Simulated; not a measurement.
# SrTiO3 (001), TiO2 faces on Rh(100): work function and capacitance

Wanted: Δφ, ε and EOT of SrTiO3 (001), TiO2 faces on Rh(100).

Program: an electronic-structure code. Level of theory: plane-wave DFT, LDA, built-in PAW. Results are calculated unless marked as measured.

## (1) The structure

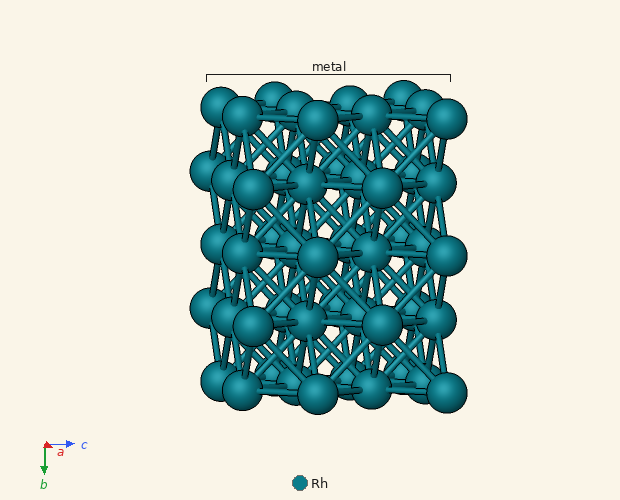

The starting structure, seen from the side, with the c axis across the page (rhodium blue). 2×2×1 cells are drawn. Some periodic images of atoms are drawn too.

The cell holds 8 atoms: 8 Rh. Its edges and angles: a = 3.905 Å, b = 3.905 Å, c = 23.577 Å, α = 90.0°, β = 90.0°, γ = 90.0°. Vacuum lies along c.

As a file:

```cif
data_structure
_symmetry_space_group_name_H-M 'P 1'
_symmetry_Int_Tables_number 1
_cell_length_a 3.9050
_cell_length_b 3.9050
_cell_length_c 23.5771
_cell_angle_alpha 90.000
_cell_angle_beta 90.000
_cell_angle_gamma 90.000
_cell_volume 359.53
loop_
_atom_site_label
_atom_site_type_symbol
_atom_site_fract_x
_atom_site_fract_y
_atom_site_fract_z
_atom_site_occupancy
Rh1 Rh 0.00000 0.50000 0.38173 1
Rh2 Rh 0.50000 0.00000 0.38173 1
Rh3 Rh 0.00000 0.00000 0.46058 1
Rh4 Rh 0.50000 0.50000 0.46058 1
Rh5 Rh 0.00000 0.50000 0.53942 1
Rh6 Rh 0.50000 0.00000 0.53942 1
Rh7 Rh 0.00000 0.00000 0.61827 1
Rh8 Rh 0.50000 0.50000 0.61827 1
```

## (2) The bare metal

The metal alone, strained to the film's lattice, gives the work function from which the change is counted. The dipole correction removes the false field that a one-sided slab makes across the periodic vacuum, so each face gets a flat vacuum level of its own.

input.yaml

```yaml
crystal:
  lattice:
    - [3.905, 0.0, 0.0]
    - [0.0, 3.905, 0.0]
    - [0.0, 0.0, 23.5770546782]
  atoms:
    - { symbol: Rh, position: [0.0, 0.5, 0.3817270699] }
    - { symbol: Rh, position: [0.5, 0.0, 0.3817270699] }
    - { symbol: Rh, position: [0.0, 0.0, 0.46057569] }
    - { symbol: Rh, position: [0.5, 0.5, 0.46057569] }
    - { symbol: Rh, position: [0.0, 0.5, 0.53942431] }
    - { symbol: Rh, position: [0.5, 0.0, 0.53942431] }
    - { symbol: Rh, position: [0.0, 0.0, 0.6182729301] }
    - { symbol: Rh, position: [0.5, 0.5, 0.6182729301] }
kpoints:
  mp_grid: { grid: [10, 10, 1] }
hamiltonian:
  xc: lda
scf:
  occupations: { method: fermi_dirac, width: 0.1 }
  convergence: { dr2_threshold: 1.0e-09 }
efield:
  axis: 3
  dipole_correction: true
  ramp_position: 0.97
  ramp_width: 0.06
relax:
  f_tol: 0.01
  max_steps: 90
  constraints: [{ sites: [0, 1, 2, 3] }]
output:
  write_potential: true
  write_density: true
  volumetric_format: npy
```

Started as:

```console
> dft run input.yaml --threads 4 --pin off --max-ram 12288MiB --backend cpu --events-out ev --progress --plain --runs-dir out
```

Numbers of over 12 decimals in the logs are rounded to 6 here.

The log of the run:

```text
Engine: dft, aarch64-unknown-linux-gnu
Pseudopotentials: kind: paw
Pseudopotential: Rh, paw, valence charge 17, recommended cutoff 420 eV (normal), Rh.paw
Functional definition: SPW92
  exchange = slater_x
  correlation = pw_c
Crystal: 8 atoms, lattice volume = 359.527 Å³
Basis set: ecut = 420 eV, 7087 PW (Γ)
Bands: 82, of which v1, the nominal top of the filled ones, is band 68 counted from 1 (67 counted from 0)
Symmetry: 16 space group operations
k-points: 21 of 100
Non-local potential: Rh, projectors of the file, l = 0: 3, l = 1: 2, l = 2: 2, l = 3: 1
PAW form: soft (Blöchl's): semilocal exchange-correlation on the pseudo side does not see the compensation charge
PAW frozen core: Rh, regenerated for the run's functional, and the local potential with it (the file was generated under x = pbe(κ = 0.804, μ = 0.219515), c = pbe(β = 0.066725))
PAW one-centre angular grid: Rh, 590 points (default); XC on 64 Gauss nodes
Initial density: superposition of atomic densities (neutral atoms: chi_scale 0, normalization atom), corrected by the library's trained network
Initial wavefunctions: pseudopotential atomic-orbital guess
Functional: x = slater, c = lda
SCF iter   1: F=—  HF=-50222.812778 eV  |F-HF|=—  |Δ(HF+E_count)|=         —  Δρ=8.53e-3  dr2=4.17e-1  ethr=1.77e-3  p=0.000 e·Å  D=4.76e-14 V/Å  ΔV_dip=-0.00 eV  dr2_dipole=1.34e-8  V_vac-E_F(+/−)=4.98/4.98 eV  ⟨swp⟩=8.0  Hψ=7543  notcnv=0  defer=5
efield: sawtooth ramp at fractional position 0.9700 (set: `efield.ramp_position`, or a place that a band, a saddle search or an elastic batch's reference lends), width 0.0600; the density the first Hamiltonian is built on has a dipole p = 0.000 e·Å; the dipole correction subtracts the counter field D = 4.76e-14 V/Å, which shifts the + side's vacuum level by -0.00 eV against the − side's; the planar-averaged density in the ramp window peaks in size at 1.4e-5 e/Å³
preconditioner: auto → LDOS  [metal: Δε(μ)=0.013 eV  Ē_g=4.979 eV  σ=0.100 eV  W_gap=0.03  n_scr=80 (ndim 8)  ℏωp=16.6 eV  f_vac=0.616  D(μ)=15.89/eV (n_scr^D=140)  β→1.0]
SCF iter   2: F=—  HF=-50222.788680 eV  |F-HF|=—  |Δ(HF+E_count)|=   2.41e-2  Δρ=7.32e-3  dr2=1.66e-1  ethr=3.07e-4  p=-0.000 e·Å  D=-2.36e-5 V/Å  ΔV_dip=0.00 eV  dr2_dipole=2.61e-6  V_vac-E_F(+/−)=5.41/5.41 eV  ⟨swp⟩=3.2  Hψ=4132  notcnv=0  defer=23
SCF iter   3: F=—  HF=-50222.754085 eV  |F-HF|=—  |Δ(HF+E_count)|=   3.46e-2  Δρ=1.57e-3  dr2=1.01e-2  ethr=1.22e-4  p=0.000 e·Å  D=6.82e-6 V/Å  ΔV_dip=-0.00 eV  dr2_dipole=2.17e-6  V_vac-E_F(+/−)=5.35/5.35 eV  ⟨swp⟩=2.8  Hψ=3659  notcnv=0  defer=23
SCF iter   4: F=—  HF=-50222.752578 eV  |F-HF|=—  |Δ(HF+E_count)|=   1.51e-3  Δρ=3.63e-4  dr2=2.65e-3  ethr=7.40e-6  p=-0.000 e·Å  D=-1.97e-6 V/Å  ΔV_dip=0.00 eV  dr2_dipole=2.47e-9  V_vac-E_F(+/−)=5.40/5.40 eV  ⟨swp⟩=2.4  Hψ=2756  notcnv=0  defer=23
SCF iter   5: F=—  HF=-50222.752305 eV  |F-HF|=—  |Δ(HF+E_count)|=   2.73e-4  Δρ=1.49e-4  dr2=8.59e-5  ethr=1.95e-6  p=-0.000 e·Å  D=-2.45e-6 V/Å  ΔV_dip=0.00 eV  dr2_dipole=1.37e-8  V_vac-E_F(+/−)=5.42/5.42 eV  ⟨swp⟩=2.1  Hψ=2461  notcnv=0  defer=23
SCF iter   6: F=—  HF=-50222.752375 eV  |F-HF|=—  |Δ(HF+E_count)|=   7.04e-5  Δρ=4.46e-5  dr2=5.58e-6  ethr=6.31e-8  p=-0.000 e·Å  D=-9.17e-8 V/Å  ΔV_dip=0.00 eV  dr2_dipole=1.62e-8  V_vac-E_F(+/−)=5.43/5.43 eV  ⟨swp⟩=2.1  Hψ=2554  notcnv=0  defer=23
SCF iter   7: F=—  HF=-50222.752907 eV  |F-HF|=—  |Δ(HF+E_count)|=   5.32e-4  Δρ=1.32e-5  dr2=8.94e-7  ethr=4.10e-9  p=0.000 e·Å  D=3.42e-8 V/Å  ΔV_dip=-0.00 eV  dr2_dipole=1.26e-10  V_vac-E_F(+/−)=5.43/5.43 eV  ⟨swp⟩=2.3  Hψ=3109  notcnv=0  defer=23
SCF iter   8: F=—  HF=-50222.752908 eV  |F-HF|=—  |Δ(HF+E_count)|=   3.77e-7  Δρ=5.46e-6  dr2=1.82e-7  ethr=6.57e-10  p=-0.000 e·Å  D=-6.66e-7 V/Å  ΔV_dip=0.00 eV  dr2_dipole=3.81e-11  V_vac-E_F(+/−)=5.43/5.43 eV  ⟨swp⟩=2.3  Hψ=2512  notcnv=0  defer=23
SCF iter   9: F=—  HF=-50222.752908 eV  |F-HF|=—  |Δ(HF+E_count)|=   1.33e-7  Δρ=2.01e-6  dr2=2.51e-8  ethr=1.34e-10  p=0.000 e·Å  D=1.92e-7 V/Å  ΔV_dip=-0.00 eV  dr2_dipole=3.57e-12  V_vac-E_F(+/−)=5.44/5.44 eV  ⟨swp⟩=2.1  Hψ=2493  notcnv=0  defer=23
SCF iter  10: F=-50222.752908 eV  HF=-50222.752908 eV  |F-HF|=1.56e-8  |Δ(HF+E_count)|=   1.25e-8  Δρ=7.91e-7  dr2=8.36e-10  ethr=1.00e-12  p=-0.000 e·Å  D=-3.28e-8 V/Å  ΔV_dip=0.00 eV  dr2_dipole=6.90e-12  V_vac-E_F(+/−)=5.44/5.44 eV  ⟨swp⟩=7.6  Hψ=12681  notcnv=0
SCF 1 converged in 10 iterations: F = -50222.752908 eV  dr2 = 8.36e-10
  greatest PAW one-centre occupation: 1.000 electrons in one spin orbital (limit 2), on the Rh atom at site 3 (counted from 0), in its partial waves of l = 0
relax step   1: F+E_penalty+E_count = -50222.75290802 eV  Δ(F+E_penalty+E_count) = +0.000e0 eV  max|allowed force component| = 1.143e0 eV/Å  Δτ_max = 0.0000 Å  (10 SCF iters, accepted)
Initial density: handed on by an earlier stage of this run
Initial wavefunctions: those handed on with the density
SCF iter   1: F=—  HF=-50223.107587 eV  |F-HF|=—  |Δ(HF+E_count)|=         —  Δρ=1.96e-2  dr2=7.75e0  ethr=3.10e-3  p=-0.000 e·Å  D=-2.32e-6 V/Å  ΔV_dip=0.00 eV  dr2_dipole=2.03e0  V_vac-E_F(+/−)=5.39/5.39 eV  ⟨swp⟩=5.3  Hψ=4319  notcnv=0  defer=4
efield: sawtooth ramp at fractional position 0.9700 (set: `efield.ramp_position`, or a place that a band, a saddle search or an elastic batch's reference lends), width 0.0600; the density the first Hamiltonian is built on has a dipole p = -0.000 e·Å; the dipole correction subtracts the counter field D = -2.32e-6 V/Å, which shifts the + side's vacuum level by +0.00 eV against the − side's; the planar-averaged density in the ramp window peaks in size at 1.1e-5 e/Å³
preconditioner: auto → LDOS  [metal: Δε(μ)=0.027 eV  Ē_g=5.190 eV  σ=0.100 eV  W_gap=0.07  n_scr=80 (ndim 8)  ℏωp=16.6 eV  f_vac=0.624  D(μ)=16.07/eV (n_scr^D=140)  β→1.0]
SCF iter   2: F=—  HF=-50223.001501 eV  |F-HF|=—  |Δ(HF+E_count)|=   1.06e-1  Δρ=7.77e-3  dr2=4.61e-1  ethr=3.10e-3  p=-0.007 e·Å  D=-3.71e-3 V/Å  ΔV_dip=0.09 eV  dr2_dipole=1.08e-1  V_vac-E_F(+/−)=5.55/5.46 eV  ⟨swp⟩=2.0  Hψ=2307  notcnv=0  defer=24
SCF iter   3: F=—  HF=-50222.963805 eV  |F-HF|=—  |Δ(HF+E_count)|=   3.77e-2  Δρ=4.82e-3  dr2=7.91e-2  ethr=3.39e-4  p=0.005 e·Å  D=2.48e-3 V/Å  ΔV_dip=-0.06 eV  dr2_dipole=5.29e-5  V_vac-E_F(+/−)=5.39/5.44 eV  ⟨swp⟩=2.2  Hψ=3001  notcnv=0  defer=25
SCF iter   4: F=—  HF=-50222.949130 eV  |F-HF|=—  |Δ(HF+E_count)|=   1.47e-2  Δρ=9.08e-4  dr2=6.93e-3  ethr=5.82e-5  p=-0.001 e·Å  D=-5.70e-4 V/Å  ΔV_dip=0.01 eV  dr2_dipole=1.96e-5  V_vac-E_F(+/−)=5.47/5.45 eV  ⟨swp⟩=2.3  Hψ=2709  notcnv=0  defer=25
[...]
SCF iter   7: F=—  HF=-50222.954356 eV  |F-HF|=—  |Δ(HF+E_count)|=   1.46e-6  Δρ=3.54e-6  dr2=5.61e-8  ethr=4.83e-10  p=-0.002 e·Å  D=-9.80e-4 V/Å  ΔV_dip=0.02 eV  dr2_dipole=2.10e-9  V_vac-E_F(+/−)=5.47/5.45 eV  ⟨swp⟩=2.0  Hψ=2353  notcnv=0  defer=26
SCF iter   8: F=—  HF=-50222.954357 eV  |F-HF|=—  |Δ(HF+E_count)|=   3.61e-7  Δρ=1.27e-6  dr2=1.26e-8  ethr=4.12e-11  p=-0.002 e·Å  D=-9.80e-4 V/Å  ΔV_dip=0.02 eV  dr2_dipole=1.84e-9  V_vac-E_F(+/−)=5.47/5.45 eV  ⟨swp⟩=2.4  Hψ=2858  notcnv=0  defer=26
SCF iter   9: F=—  HF=-50222.954357 eV  |F-HF|=—  |Δ(HF+E_count)|=   6.50e-8  Δρ=5.34e-7  dr2=3.27e-9  ethr=9.28e-12  p=-0.002 e·Å  D=-9.80e-4 V/Å  ΔV_dip=0.02 eV  dr2_dipole=1.66e-10  V_vac-E_F(+/−)=5.47/5.45 eV  ⟨swp⟩=1.7  Hψ=2166  notcnv=0  defer=26
SCF iter  10: F=-50222.954357 eV  HF=-50222.954357 eV  |F-HF|=9.90e-10  |Δ(HF+E_count)|=   4.24e-9  Δρ=2.14e-7  dr2=2.33e-10  ethr=1.00e-12  p=-0.002 e·Å  D=-9.79e-4 V/Å  ΔV_dip=0.02 eV  dr2_dipole=4.53e-12  V_vac-E_F(+/−)=5.47/5.45 eV  ⟨swp⟩=8.6  Hψ=10430  notcnv=0
SCF 3 converged in 10 iterations: F = -50222.954357 eV  dr2 = 2.33e-10
relax step   3: F+E_penalty+E_count = -50222.95435682 eV  Δ(F+E_penalty+E_count) = -4.348e-3 eV  max|allowed force component| = 1.345e-2 eV/Å  Δτ_max = 0.0135 Å  (10 SCF iters, accepted)
SCF iter   1: F=—  HF=-50222.953822 eV  |F-HF|=—  |Δ(HF+E_count)|=         —  Δρ=8.62e-5  dr2=1.89e-5  ethr=1.14e-6  p=-0.002 e·Å  D=-9.79e-4 V/Å  ΔV_dip=0.02 eV  dr2_dipole=2.92e-6  V_vac-E_F(+/−)=5.47/5.45 eV  ⟨swp⟩=2.0  Hψ=2634  notcnv=0  defer=26
efield: sawtooth ramp at fractional position 0.9700 (set: `efield.ramp_position`, or a place that a band, a saddle search or an elastic batch's reference lends), width 0.0600; the density the first Hamiltonian is built on has a dipole p = -0.002 e·Å; the dipole correction subtracts the counter field D = -9.79e-4 V/Å, which shifts the + side's vacuum level by +0.02 eV against the − side's; the planar-averaged density in the ramp window peaks in size at 1.5e-5 e/Å³
preconditioner: auto → LDOS  [metal: Δε(μ)=0.009 eV  Ē_g=5.203 eV  σ=0.100 eV  W_gap=0.02  n_scr=80 (ndim 8)  ℏωp=16.6 eV  f_vac=0.623  D(μ)=15.94/eV (n_scr^D=140)  β→1.0]
SCF iter   2: F=—  HF=-50222.953808 eV  |F-HF|=—  |Δ(HF+E_count)|=   1.36e-5  Δρ=3.28e-5  dr2=7.28e-6  ethr=1.39e-8  p=-0.002 e·Å  D=-9.71e-4 V/Å  ΔV_dip=0.02 eV  dr2_dipole=1.57e-6  V_vac-E_F(+/−)=5.47/5.45 eV  ⟨swp⟩=2.2  Hψ=3305  notcnv=0  defer=26
SCF iter   3: F=—  HF=-50222.954370 eV  |F-HF|=—  |Δ(HF+E_count)|=   5.62e-4  Δρ=1.66e-5  dr2=1.06e-6  ethr=5.35e-9  p=-0.002 e·Å  D=-9.59e-4 V/Å  ΔV_dip=0.02 eV  dr2_dipole=1.46e-8  V_vac-E_F(+/−)=5.47/5.45 eV  ⟨swp⟩=2.1  Hψ=2787  notcnv=0  defer=26
SCF iter   4: F=—  HF=-50222.954370 eV  |F-HF|=—  |Δ(HF+E_count)|=   5.85e-8  Δρ=4.80e-6  dr2=8.96e-8  ethr=7.82e-10  p=-0.002 e·Å  D=-9.59e-4 V/Å  ΔV_dip=0.02 eV  dr2_dipole=2.95e-9  V_vac-E_F(+/−)=5.47/5.45 eV  ⟨swp⟩=3.0  Hψ=3169  notcnv=0  defer=26
SCF iter   5: F=—  HF=-50222.954370 eV  |F-HF|=—  |Δ(HF+E_count)|=   4.73e-8  Δρ=1.53e-6  dr2=2.38e-8  ethr=6.58e-11  p=-0.002 e·Å  D=-9.60e-4 V/Å  ΔV_dip=0.02 eV  dr2_dipole=4.64e-9  V_vac-E_F(+/−)=5.47/5.45 eV  ⟨swp⟩=2.1  Hψ=2842  notcnv=0  defer=26
SCF iter   6: F=—  HF=-50222.954371 eV  |F-HF|=—  |Δ(HF+E_count)|=   3.04e-8  Δρ=6.50e-7  dr2=2.15e-9  ethr=1.75e-11  p=-0.002 e·Å  D=-9.59e-4 V/Å  ΔV_dip=0.02 eV  dr2_dipole=5.97e-11  V_vac-E_F(+/−)=5.47/5.45 eV  ⟨swp⟩=1.4  Hψ=1763  notcnv=0  defer=26
SCF iter   7: F=-50222.954371 eV  HF=-50222.954371 eV  |F-HF|=2.91e-10  |Δ(HF+E_count)|=   4.67e-9  Δρ=1.56e-7  dr2=1.39e-10  ethr=1.00e-12  p=-0.002 e·Å  D=-9.59e-4 V/Å  ΔV_dip=0.02 eV  dr2_dipole=4.79e-12  V_vac-E_F(+/−)=5.47/5.45 eV  ⟨swp⟩=9.0  Hψ=10771  notcnv=0
SCF 4 converged in 7 iterations: F = -50222.954371 eV  dr2 = 1.39e-10
relax step   4: F+E_penalty+E_count = -50222.95437052 eV  Δ(F+E_penalty+E_count) = -1.370e-5 eV  max|allowed force component| = 2.190e-4 eV/Å  Δτ_max = 0.0012 Å  (7 SCF iters, accepted)
NSCF: frozen V_eff on 21 k-points
the band table was solved once a step of the walk had ended and its energy, with any forces and stress, was formed, with the checks that follow a solve (8344 applications of the Hamiltonian). They found nothing against the state; the energy, forces and stress were not computed again (output.eigenvalues in the input reference)
WARN: The output density's exchange-correlation potential varies sharply where the density is thin. Do not read a vacuum level from v_tot or v_xc, or from such a field of the output density. On a cell that repeats whose density bears no net charge and no dipole along the vacuum's axis use v_es (v_loc + v_h of the components); under efield.dipole_correction with no amplitude use v_es + v_field, which holds any externa [...]
SCF converged after 7 iterations
Free energy (F): -50222.954371 eV
Harris-Foulkes:  -50222.954371 eV  (|F-HF|=2.91e-10)
Internal energy: -50222.440081 eV  (E = F + TS)
E sigma→0 (E₀):  -50222.697226 eV
Entropy (-TS):   -0.514289 eV (-64.286 meV/atom)
Fermi energy:    2.965750 eV
Dipole field:    D = -0.000957 V/Å  (p = -0.001902 e·Å, saw-weighted, corrected)
Work function:   Φ+ = 5.4683 eV   Φ− = 5.4457 eV
Levels:          The Fermi level and band energies are counted from a zero that moves with the ramp; work functions are not
--- Per-component energies (eV) ---
  E_band       = -3263.200752
  E_kinetic    = 4575.012165
  E_local      = -224173.479042  (includes V_loc(G=0)·N_el)
  E_nonlocal   = 2892.753993
  E_hartree    = 108925.501847
  E_xc         = -1753.625917
  E_vxc        = -2210.480059  (∫ρ·V_xc dr)
  E_paw        = -27714.254865  (= ΣΔE_a)
  E_vpaw       = -2198.010770  (= ΣTr[D̂ρ^β])
  E_aug_tail   = 0.006133  (compensation charges beyond the density's cutoff)
  E_efield     = 0.000001  (sawtooth field / dipole correction)
  E_vefield    = -0.007413  (∫n·V_field dr)
  E_ewald      = 87020.665747
  E_core_change = 4.979857  (= ΣΔE_core)
  E_smearing   = -0.514289  (= −TS)
  E_closure    = 0.000000  (closes the sum)
  Σ components = -50222.954371   (vs F -50222.954371, Δ=0.00e0)
--- Forces (eV/Å), atoms counted from 1 ---
  atom   1  Rh     0.00000000    -0.00000000     1.05974102
  atom   2  Rh     0.00000000    -0.00000000     1.05974102
  atom   3  Rh    -0.00000000     0.00000000    -1.06017685
  atom   4  Rh    -0.00000000     0.00000000    -1.06017685
  atom   5  Rh     0.00000000     0.00000000     0.00021903
  atom   6  Rh     0.00000000     0.00000000     0.00021903
  atom   7  Rh     0.00000000    -0.00000000     0.00011569
  atom   8  Rh     0.00000000    -0.00000000     0.00011569
  max |Σ_I F_I| component: 2.02e-4 eV/Å
--- Band table (eV; the first three rows and the last of 21) ---
  k-point 0: bands = [... 64 lower, 3.1625, 3.2789, 3.2938, 3.3113, 3.4907, 3.5867, 3.6706, 3.7237, ... 10 higher]
  k-point 1: bands = [... 64 lower, 3.0567, 3.1113, 3.1812, 3.2593, 3.3003, 3.5015, 3.5059, 3.5273, ... 10 higher]
  k-point 2: bands = [... 64 lower, 2.7636, 2.7827, 2.8144, 2.9043, 3.1688, 3.1840, 3.2225, 3.5584, ... 10 higher]
  k-point 20: bands = [... 64 lower, 2.6820, 2.6820, 2.7853, 2.7853, 3.5910, 3.5910, 3.6165, 3.6165, ... 10 higher]
--- Relaxed structure (4 steps of the walk, 4 accepted, 0 SCFs on fresh bases) ---
  F+E_penalty+E_count = -50222.95437052 eV   max|allowed force component| = 2.190e-4 eV/Å
  atoms:
    - { symbol: Rh, position: [0.0, 0.500000, 0.3817270699] }
    - { symbol: Rh, position: [0.500000, 0.0, 0.3817270699] }
    - { symbol: Rh, position: [0.0, 0.0, 0.46057569] }
    - { symbol: Rh, position: [0.500000, 0.500000, 0.46057569] }
    - { symbol: Rh, position: [-2.0935889611496086e-18, 0.500000, 0.537640] }
    - { symbol: Rh, position: [0.500000, 0, 0.537640] }
    - { symbol: Rh, position: [-9.242048418757765e-18, 0, 0.610394] }
    - { symbol: Rh, position: [0.500000, 0.500000, 0.610394] }
```

It took 64 s on 4 threads of Arm Neoverse V1, shared host; peak memory 1 GiB; 4.1 min of CPU time.

The steps of the relaxation:

| step | energy less that of the first step (eV) | largest force component (eV/Å) |
| --- | --- | --- |
| 1 | 0.0000 | 1.1428 |
| 2 | -0.1971 | 0.2170 |
| 3 | -0.2014 | 0.0134 |
| 4 | -0.2015 | 0.0002 |

The run keeps the 16 symmetry operations that it works with, so distortions that break them were not tested.

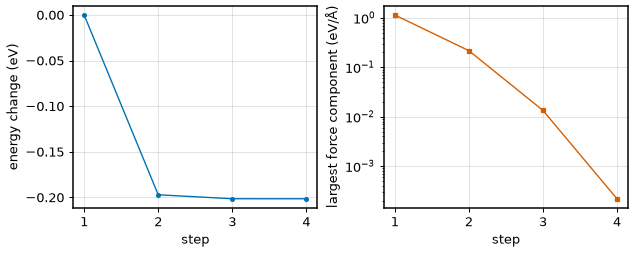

Energy and largest force along the relaxation.

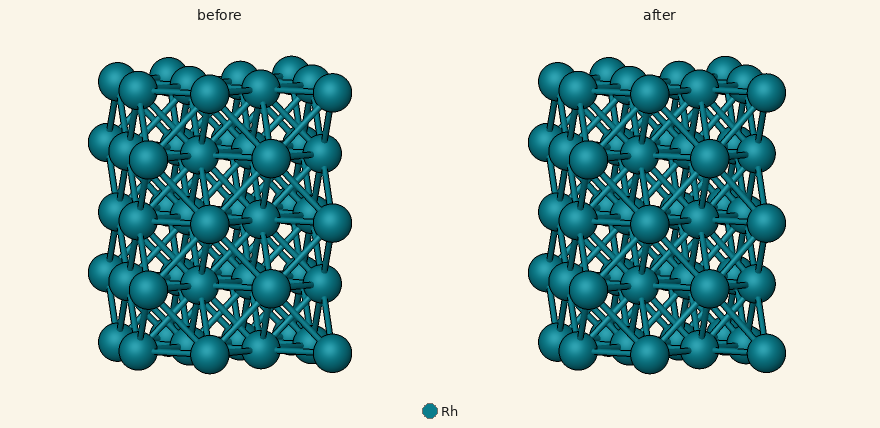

The structure before and after the relaxation, drawn at the same scale.

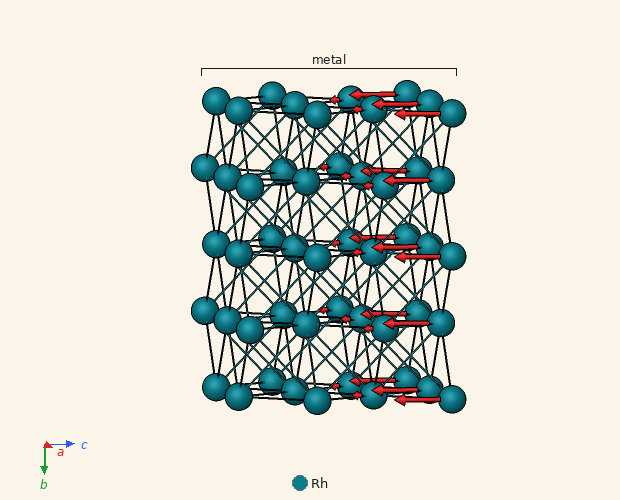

Displacements in the relaxation, exaggerated; the longest in the cell stands for 0.19 Å. 2×2×1 cells are drawn. Some periodic images of atoms are drawn too.

The atoms that moved most (Å):

| atom | dx | dy | dz | length |
| --- | --- | --- | --- | --- |
| Rh7 | 0.000 | 0.000 | -0.186 | 0.186 |
| Rh8 | 0.000 | 0.000 | -0.186 | 0.186 |
| Rh5 | 0.000 | 0.000 | -0.042 | 0.042 |
| Rh6 | 0.000 | 0.000 | -0.042 | 0.042 |

This step gave:

* energy at zero smearing: -50222.6972 eV
* work function, upper face: 5.468 eV
* work function, lower face: 5.446 eV
* dipole along the normal: -0.001902 e·Å
* step between the vacuum levels: 0.02256 eV

Running mean over 1.859 and then 3.905 Å of the planar mean; the ramp of the sawtooth is left out. The electron's electrostatic potential energy less the Fermi level by z:

| z (Å) | electron's electrostatic potential energy less the Fermi level (eV) |
| --- | --- |
| 4 | 5.44 |
| 6 | 4.64 |
| 8 | -3.20 |
| 10 | -11.4 |
| 12 | -13.0 |
| 14 | -10.1 |
| 16 | -0.596 |
| 18 | 5.31 |
| 20 | 5.47 |

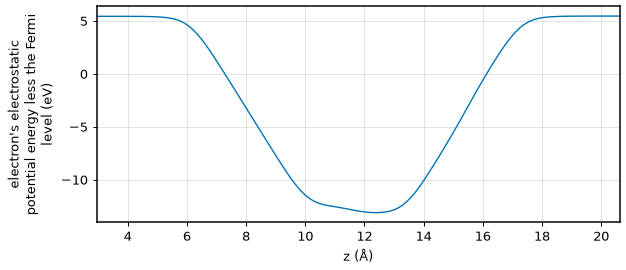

Electron's electrostatic potential energy less the Fermi level, plotted against z.

The relaxation took 4 steps and lowered the energy by 0.20 eV; the largest force on the free atoms ends at 2.2e-4 eV/Å.

The work function of the upper face is 5.47 eV.

(Part 1 of 5 ends here.)

[Logs are printed without paths, hosts, clocks, repeated set-up lines and the standing remarks that a program may print on its own settings, such as how far it seeks lower states.]

[Hosts, paths, dates, database ids (printed as entryN), source tags and the programs' standing remarks are cut or masked in the printed files.]

[Maps of the electrostatic potential energy from the program leave out the sawtooth potential of an applied field or a dipole correction, so their vacuum need not be flat; planar profiles and work functions include it.]
